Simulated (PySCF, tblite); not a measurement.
**C₂H₇BS₃Si₂: geometry, infrared bands and NMR shifts**

Aim: predict the infrared bands and NMR shifts of C₂H₇BS₃Si₂ (`[SiH3]SC1=CSB([SiH3])S1`).

Computed with tblite 0.8.0 and PySCF 2.14.0, with density-fitted response routines of our own, on a single molecule in the gas phase. Atoms count from 0, in the outputs and in this text.

### Step 1. The molecule as given

15 atoms, charge 0, multiplicity 1; geometry from: force field or distance geometry start.

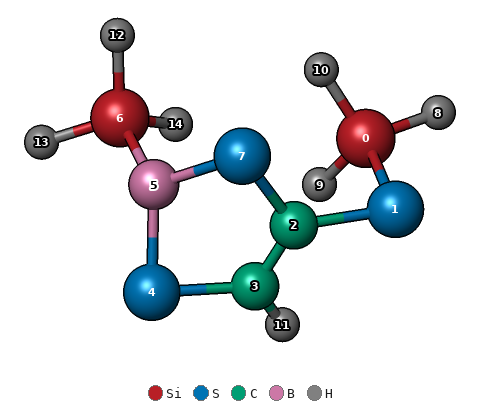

As it starts; silicon red, sulfur blue, carbon teal, boron pink, hydrogen grey, atoms numbered; sticks join atoms by distance.

### Step 2. Optimising the geometry with GFN2-xTB

Job settings and geometry (Å):

```
{"job": {"kind": "relax", "xc": "GFN2-xTB", "basis": "xTB"}, "charge": 0, "multiplicity": 1}
Si    -2.155400    -0.810700     0.307000
S     -2.463900     1.031000    -0.784800
C     -0.694000     1.383900    -0.850200
C      0.051100     0.930700    -1.866200
S      1.827800     1.162900    -1.769200
B      1.620400     1.258500     0.075400
Si     2.019200    -0.319000     1.128900
S      0.108700     2.261500     0.500100
H     -3.461100    -1.443300     0.566600
H     -1.328900    -1.717100    -0.483500
H     -1.498900    -0.521900     1.584400
H     -0.380700     0.290200    -2.628600
H      1.940100     0.014900     2.572200
H      3.373200    -0.802500     0.802100
H      1.038000    -1.365900     0.823800
```

The run is started by

```
> OMP_NUM_THREADS=1 python probes_run.py task.json out
```

This one command runs all jobs of the session in turn.

The program printed:

```text
step      E/eV     max force
  0    -605.98971    1.269
  1    -606.07666    0.882
  2    -606.17735    0.565
  3    -606.21550    0.590
  4    -606.32296    0.888
  5    -606.39329    0.812
  6    -606.45266    0.705
  7    -606.49445    0.601
  8    -606.52793    0.582
  9    -606.55825    0.429
 10    -606.59392    0.482
 11    -606.62396    0.393
 12    -606.64445    0.342
 13    -606.66123    0.333
 14    -606.67982    0.323
 15    -606.69710    0.373
 16    -606.71508    0.355
 17    -606.73736    0.465
 18    -606.76535    0.537
 19    -606.79820    0.515
 20    -606.83049    0.419
 21    -606.85692    0.417
 22    -606.88324    0.394
 23    -606.91230    0.452
 24    -606.94402    0.472
 25    -606.97554    0.487
 26    -607.00146    0.501
 27    -607.02513    0.461
 28    -607.05091    0.379
 29    -607.07624    0.509
 30    -607.09843    0.339
 31    -607.11339    0.307
 32    -607.12529    0.403
 33    -607.14266    0.460
 34    -607.17912    0.338
 35    -607.21322    0.425
 36    -607.23969    0.387
 37    -607.25920    0.352
 38    -607.27450    0.443
 39    -607.29775    0.441
 40    -607.31743    0.475
 41    -607.34131    0.503
 42    -607.35941    0.359
 43    -607.37599    0.341
 44    -607.38970    0.344
 45    -607.40095    0.221
 46    -607.40768    0.321
 47    -607.41613    0.223
 48    -607.42329    0.200
 49    -607.43183    0.311
 50    -607.43978    0.284
 51    -607.45045    0.261
 52    -607.46059    0.221
 53    -607.46740    0.206
 54    -607.47195    0.251
 55    -607.47696    0.265
 56    -607.48386    0.217
 57    -607.49182    0.201
 58    -607.49780    0.173
 59    -607.50108    0.173
 60    -607.50358    0.146
 61    -607.50663    0.122
 62    -607.51047    0.140
 63    -607.51355    0.111
 64    -607.51517    0.095
 65    -607.51641    0.086
 66    -607.51761    0.090
 67    -607.51860    0.088
 68    -607.51927    0.055
 69    -607.51980    0.057
 70    -607.52030    0.059
 71    -607.52084    0.068
 72    -607.52141    0.061
 73    -607.52204    0.056
 74    -607.52269    0.054
 75    -607.52323    0.047
 76    -607.52357    0.040
 77    -607.52381    0.044
 78    -607.52407    0.038
 79    -607.52441    0.043
 80    -607.52480    0.049
 81    -607.52512    0.049
 82    -607.52541    0.054
 83    -607.52573    0.047
 84    -607.52617    0.057
 85    -607.52668    0.058
 86    -607.52714    0.066
 87    -607.52747    0.064
 88    -607.52771    0.041
 89    -607.52790    0.038
 90    -607.52811    0.045
 91    -607.52835    0.044
 92    -607.52859    0.046
 93    -607.52879    0.029
 94    -607.52893    0.024
 95    -607.52904    0.026
 96    -607.52918    0.032
 97    -607.52940    0.042
 98    -607.52974    0.042
 99    -607.53012    0.044
100    -607.53042    0.040
101    -607.53067    0.040
102    -607.53099    0.049
103    -607.53151    0.059
104    -607.53221    0.058
105    -607.53281    0.053
106    -607.53318    0.035
107    -607.53339    0.046
108    -607.53365    0.049
109    -607.53401    0.060
110    -607.53537    0.078
111    -607.53580    0.091
112    -607.53622    0.048
113    -607.53640    0.021
114    -607.53653    0.031
115    -607.53662    0.032
116    -607.53669    0.020
117    -607.53676    0.019
118    -607.53681    0.015
119    -607.53685    0.012
120    -607.53688    0.013
121    -607.53690    0.014
122    -607.53694    0.016
123    -607.53700    0.018
124    -607.53707    0.019
125    -607.53713    0.020
126    -607.53719    0.019
127    -607.53727    0.025
128    -607.53739    0.029
129    -607.53759    0.033
130    -607.53788    0.039
131    -607.53817    0.030
132    -607.53794    0.094
133    -607.53842    0.026
134    -607.53849    0.025
135    -607.53875    0.058
136    -607.53896    0.033
137    -607.53937    0.021
138    -607.53964    0.022
139    -607.53972    0.017
140    -607.53974    0.013
141    -607.53976    0.010
```

Relaxation path: (not every step is listed)

```tsv
step	energy from step 0 (eV)	largest force (eV/Å)
0	0.0000	1.2689
1	-0.0870	0.8823
2	-0.1876	0.5648
3	-0.2258	0.5904
4	-0.3333	0.8879
5	-0.4036	0.8115
6	-0.4630	0.7046
7	-0.5047	0.6007
8	-0.5382	0.5815
20	-0.8408	0.4186
32	-1.1356	0.4032
44	-1.4000	0.3443
56	-1.4942	0.2168
68	-1.5296	0.0554
80	-1.5351	0.0490
92	-1.5389	0.0455
104	-1.5425	0.0584
116	-1.5470	0.0200
128	-1.5477	0.0288
136	-1.5493	0.0329
137	-1.5497	0.0210
138	-1.5499	0.0224
139	-1.5500	0.0166
140	-1.5500	0.0127
141	-1.5501	0.0096
```

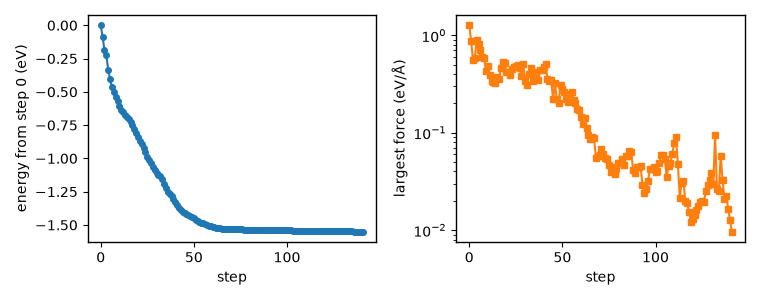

Energy and largest force along the relaxation.

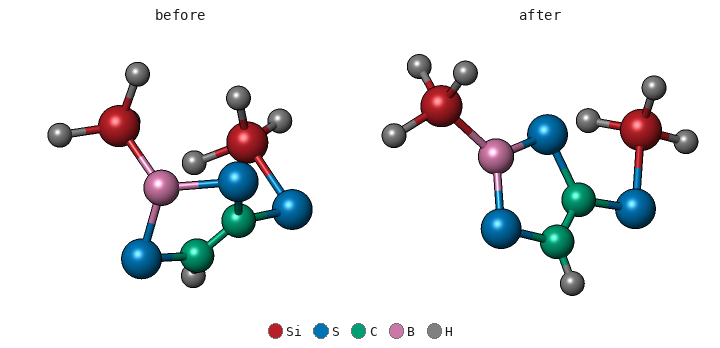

The geometry before (left) and after (right).

Distances of close pairs at the start and the end, largest changes first:

```tsv
bond	before (Å)	after (Å)	change (Å)
S4–B5	1.859	1.786	-0.072
B5–S7	1.863	1.791	-0.072
C3–S4	1.794	1.739	-0.055
S1–C2	1.806	1.754	-0.052
C2–S7	1.799	1.761	-0.039
B5–Si6	1.938	1.967	+0.028
Si0–H8	1.474	1.453	-0.021
Si6–H12	1.484	1.469	-0.014
```

The final coordinates are the input of the step that follows.

### Step 3. Infrared spectrum with GFN2-xTB

Job settings and geometry (Å):

```
{"job": {"kind": "ir", "xc": "GFN2-xTB", "basis": "xTB"}, "charge": 0, "multiplicity": 1}
Si    -3.258917    -0.704833     0.168013
S     -2.493134     0.643313    -1.341782
C     -0.771668     0.668463    -1.008050
C      0.102547     1.272747    -1.827005
S      1.788816     1.256734    -1.401258
B      1.602358     0.335519     0.117967
Si     3.082493    -0.144931     1.320702
S     -0.108715    -0.087372     0.437183
H     -4.656975    -0.742935    -0.224585
H     -2.575938    -1.979353    -0.001041
H     -3.030831    -0.098020     1.471471
H     -0.174259     1.770202    -2.737382
H      3.154354     0.745998     2.486723
H      4.390019    -0.076867     0.660417
H      2.945436    -1.505366     1.856715
```

The program printed:

```text
mode    cm-1     km/mol
  1      -2.8      0.34
  2       8.4      2.29
  3      74.2      1.36
  4      85.0      1.88
  5     138.0      1.99
  6     182.1      0.44
  7     200.1      0.20
  8     232.6      2.62
  9     280.4      7.02
 10     300.5     16.73
 11     393.0      2.44
 12     431.7      0.32
 13     454.6      1.39
 14     489.6     17.39
 15     498.3    107.51
 16     521.6     26.67
 17     536.3     51.72
 18     576.8     43.84
 19     627.1      6.10
 20     735.1      9.22
 21     746.7    119.72
 22     757.1    227.96
 23     766.3    414.92
 24     796.6     59.30
 25     803.8    120.69
 26     807.9    334.25
 27     814.0    378.29
 28     833.8     22.37
 29     901.8     27.41
 30     938.2      2.22
 31    1141.9      2.01
 32    1528.5     10.18
 33    2221.5    313.74
 34    2228.2    257.63
 35    2248.0    308.44
 36    2328.5    253.34
 37    2331.0     96.79
 38    2365.0    236.87
 39    3142.0      6.74
```

The strongest bands and the atoms that carry them (share of the mass-weighted mode):

```tsv
cm⁻¹	km/mol	atoms
766	414.9	H10 33 %, H8 32 %, H9 28 %
808	334.2	H13 32 %, H12 22 %, H14 14 %, C3 12 %
814	378.3	H14 33 %, H12 28 %, B5 14 %
2222	313.7	H12 93 %
2228	257.6	H14 94 %
2248	308.4	H13 97 %
2328	253.3	H9 64 %, H10 32 %
2365	236.9	H8 97 %
```

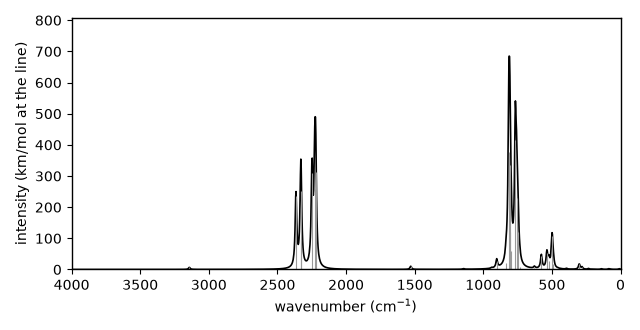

The infrared spectrum from these modes, unscaled. Lines are broadened to a width of 14 cm⁻¹ (Lorentzian).

### Step 4. NMR shieldings: PBE0/pcSseg-1

Settings changed since step 3:

```diff
@@ -1,2 +1,2 @@
-{"job": {"kind": "ir", "xc": "GFN2-xTB", "basis": "xTB"}, "charge": 0, "multiplicity": 1}
+{"job": {"kind": "nmr", "xc": "PBE0", "basis": "pcSseg-1"}, "charge": 0, "multiplicity": 1}
 Si    -3.258917    -0.704833     0.168013
```

Level: GIAO PBE0/pcSseg-1 NMR shielding, non-relativistic, gas phase.

The program printed:

```text
coarse grid: 15720 points
cycle   1  E = -1877.9374490544  dE =  1.047e+00  |g| = 2.554e-01  |ddm| = 4.027e+00
cycle   2  E = -1877.9348082599  dE =  2.641e-03  |g| = 2.835e-01  |ddm| = 6.553e-01
cycle   3  E = -1877.9537683317  dE = -1.896e-02  |g| = 8.825e-02  |ddm| = 4.058e-01
cycle   4  E = -1877.9556595770  dE = -1.891e-03  |g| = 3.192e-02  |ddm| = 1.268e-01
cycle   5  E = -1877.9559364686  dE = -2.769e-04  |g| = 6.474e-03  |ddm| = 4.622e-02
cycle   6  E = -1877.9559466376  dE = -1.017e-05  |g| = 2.673e-03  |ddm| = 1.110e-02
cycle   7  E = -1877.9559483490  dE = -1.711e-06  |g| = 6.012e-04  |ddm| = 3.464e-03
final grid: 130320 points
cycle   8  E = -1878.0077428160  dE = -1.854e-05  |g| = 8.950e-03  |ddm| = 3.147e-02
cycle   9  E = -1878.0077231280  dE =  1.969e-05  |g| = 1.240e-02  |ddm| = 2.177e-02
cycle  10  E = -1878.0077616917  dE = -3.856e-05  |g| = 1.340e-03  |ddm| = 1.417e-02
cycle  11  E = -1878.0077621760  dE = -4.843e-07  |g| = 2.967e-04  |ddm| = 2.180e-03
cycle  12  E = -1878.0077621988  dE = -2.284e-08  |g| = 1.257e-04  |ddm| = 4.719e-04
cycle  13  E = -1878.0077622036  dE = -4.836e-09  |g| = 1.725e-05  |ddm| = 1.588e-04
cycle  14  E = -1878.0077622037  dE = -6.776e-11  |g| = 1.103e-05  |ddm| = 3.876e-05
converged SCF energy = -1878.0077622037

GIAO shielding tensors (ppm)
atom      isotropic    diamagn.    paramagn.     s11        s22        s33       span
  0 Si     406.391     878.995    -472.604    372.382    404.996    441.794     69.412
  1 S      576.700    1056.743    -480.043    316.135    540.233    873.732    557.598
  2 C       35.586     268.528    -232.942    -46.180     46.645    106.293    152.474
  3 C       54.831     258.136    -203.305    -32.462     73.681    123.273    155.734
  4 S      239.386    1058.948    -819.562     68.629    274.751    374.777    306.148
  5 B       44.366     196.685    -152.319     -1.928     13.168    121.857    123.786
  6 Si     466.671     878.440    -411.769    454.071    461.711    484.231     30.159
  7 S      239.041    1061.663    -822.622     77.210    295.644    344.269    267.059
  8 H       27.104      27.779      -0.675     23.040     24.818     33.455     10.415
  9 H       26.653      29.440      -2.787     22.927     25.233     31.799      8.873
 10 H       26.555      29.427      -2.872     22.659     25.210     31.795      9.136
 11 H       24.802      32.838      -8.036     19.739     26.419     28.249      8.510
 12 H       27.768      26.968       0.801     24.334     25.569     33.403      9.069
 13 H       27.952      27.173       0.779     23.818     26.538     33.499      9.681
 14 H       27.854      27.188       0.665     23.725     26.670     33.166      9.441
```

Run time: 58 s. Hardware: 1 thread of Arm Neoverse V1, shared host; peak memory 0.92 GiB.

The references, computed at this level on geometries of the same kind, shield at (ppm): ¹H TMS 31.72, ¹³C TMS 186.9, ²⁹Si TMS 349.2, ¹¹B BF3·OEt2 100.1, ³³S CS2 504. Their shielding less the atom's gives the shift. The references are single molecules in the gas phase. Atoms listed in one row are averaged.

```tsv
atoms	environment	σ (ppm)	δ (ppm)	δ scaled to CDCl3
C2	fully substituted alkene carbon	35.6	151.3	137.0
C3	alkene CH	54.8	132.1	122.6
H11	hydrogen on an alkene CH	24.80	6.91	6.62
H8, H9, H10	hydrogen on a silicon bonded to S	26.77	4.95	–
H12, H13, H14	hydrogen on a silicon bonded to B	27.86	3.86	–
Si0	silicon bonded to S, 3 H	406.4	-57.2	–
Si6	silicon bonded to B, 3 H	466.7	-117.5	–
S7	sulfur bonded to C, B, in a 5-membered ring	239	265	–
S4	sulfur bonded to C, B, in a 5-membered ring	239	264	–
S1	sulfur bonded to C, Si	577	-73	–
B5	boron bonded to 2 S, Si, in a 5-membered ring	44.4	55.7	–
```

The scaled column applies a straight-line fit of computed shieldings to shifts measured in CDCl3, with any fitted terms for Cl, Br or S neighbours (root-mean-square error 0.16 ppm for H, 1.9 ppm for C).

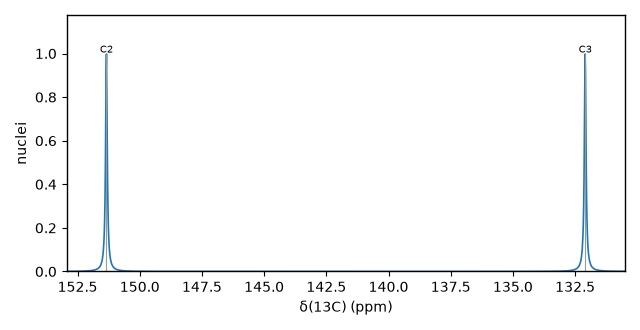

¹³C lines at the computed shifts, without couplings. Lines are broadened to a width of 0.08 ppm (Lorentzian).

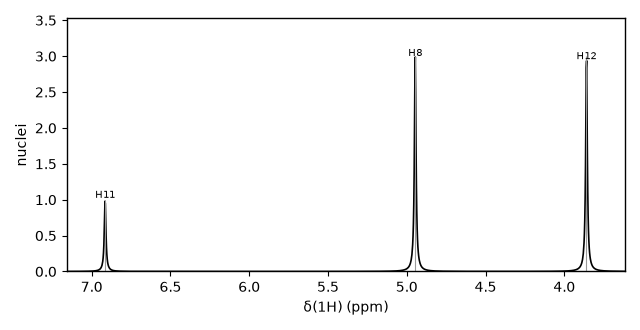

¹H lines at the computed shifts, without couplings. Lines are broadened to a width of 0.01 ppm (Lorentzian).

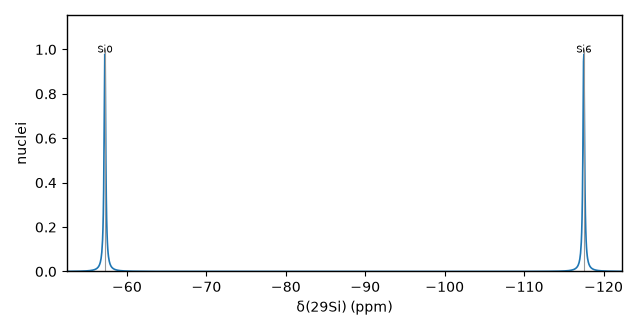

²⁹Si lines at the computed shifts, without couplings. Lines are broadened to a width of 0.24 ppm (Lorentzian).

The run also stored atomic charges by several schemes (e):

```tsv
atoms	Mulliken	IAO	Hirshfeld	ESP fit
Si0	0.47	0.54	0.29	0.39
S1	-0.13	-0.08	-0.06	-0.23
C2	-0.43	-0.24	-0.05	-0.05
C3	-0.12	-0.32	-0.10	-0.15
S4	0.00	0.26	0.05	-0.07
B5	-0.03	-0.42	-0.04	0.04
Si6	0.45	0.46	0.22	0.26
S7	0.00	0.23	0.06	-0.03
```

IAO charges:

Si0 0.54; S1 -0.08; C2 -0.24; C3 -0.32; S4 0.26; B5 -0.42; Si6 0.46; S7 0.23; H8 -0.10; H9 -0.10; H10 -0.10; H11 0.19; H12 -0.10; H13 -0.10; H14 -0.10

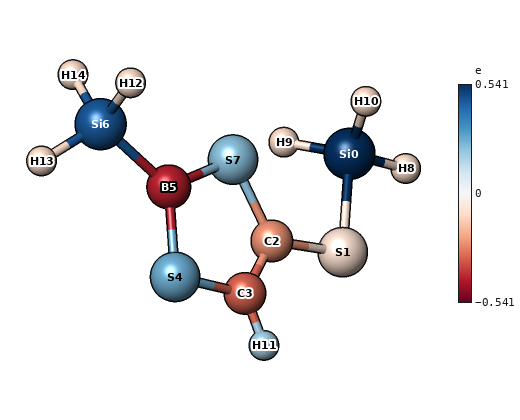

IAO charges, as colours on the atoms.

Mayer bond orders: Si0–S1 0.89, S1–C2 1.05, C2–C3 1.66, C3–S4 1.14, S4–B5 1.21, B5–Si6 0.88, B5–S7 1.15, S7–C2 1.11.

Ring of atoms C2, C3, S4, B5, S7: NICS(0) -9.8, NICS(1) -8.7, NICS(1)zz -16.9 ppm (means of both faces).

Orbitals, density, ELF and potential are computed afterwards from the orbital file.

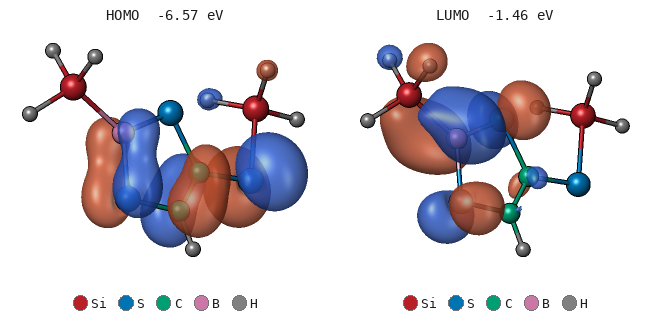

PBE0/pcSseg-1 orbitals near the gap, drawn at the value that encloses 70 % of each; the two colours are the two signs.

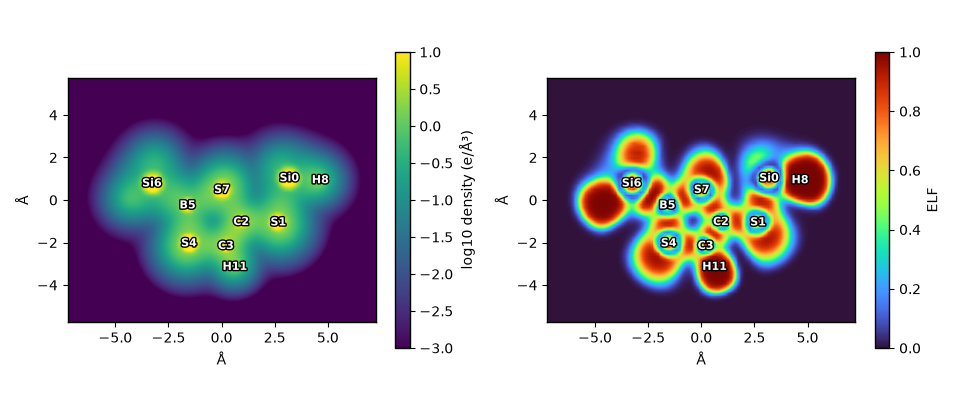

Density (left) and ELF (right) in a plane through or near 10 of the atoms.

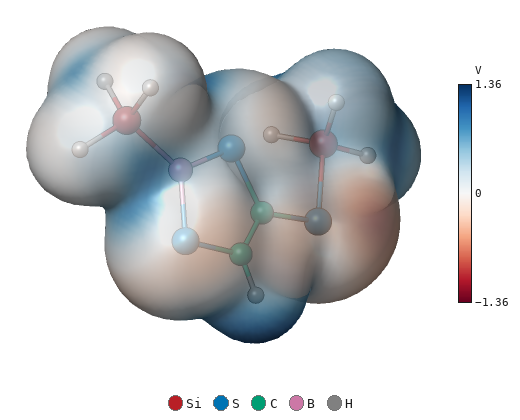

Electrostatic potential on the surface of density 0.002 e/bohr³; red is low, blue high. It runs from -0.60 V near S1 to 1.36 V near H9.

### Step 5. What came out

```
                                                              quantity                 value
                             strongest single infrared mode (GFN2-xTB)  766 cm⁻¹, 415 km/mol
                                          zero-point energy (GFN2-xTB)         49.3 kcal/mol
                                ¹³C shifts against TMS (PBE0/pcSseg-1)      151.3, 132.1 ppm
¹H shifts against TMS (PBE0/pcSseg-1, means over atoms taken as alike)  6.91, 4.95, 3.86 ppm
                               ²⁹Si shifts against TMS (PBE0/pcSseg-1)     -57.2, -117.5 ppm
                                ³³S shifts against CS2 (PBE0/pcSseg-1)     265, 264, -73 ppm
                           ¹¹B shifts against BF3·OEt2 (PBE0/pcSseg-1)              55.7 ppm
                                 surface potential, least and greatest    -0.60 V and 1.36 V
```

In words: Relaxing lowered the energy by 1.550 eV in 141 steps; the close pair that moved most is S4–B5, from 1.859 to 1.786 Å. The lowest mode is slightly imaginary (3i cm⁻¹), a soft motion within the noise of the Hessian, so the minimum is not strictly shown. The strongest single mode, at 766 cm⁻¹, is spread over several atoms, H10, H8, H9 among them. Unscaled tight-binding wavenumbers are off by several per cent, some by more. Its intensities can rank the bands wrongly. H11 (hydrogen on an alkene CH) lies farthest downfield among hydrogen, at 6.91 ppm; attached to an sp2 carbon and in the plane of the double bond. At PBE0/pcSseg-1: The widest tensor belongs to S1: span 558 ppm, with a paramagnetic part of -480 ppm. NICS(1)zz of -17 ppm above the planar ring from C2 marks a diatropic (aromatic) ring current. By nearest atom (PBE0/pcSseg-1), the HOMO sits on S1 37 %; C3 19 % and the LUMO on B5 47 %; S4, S7 about 15 % each.
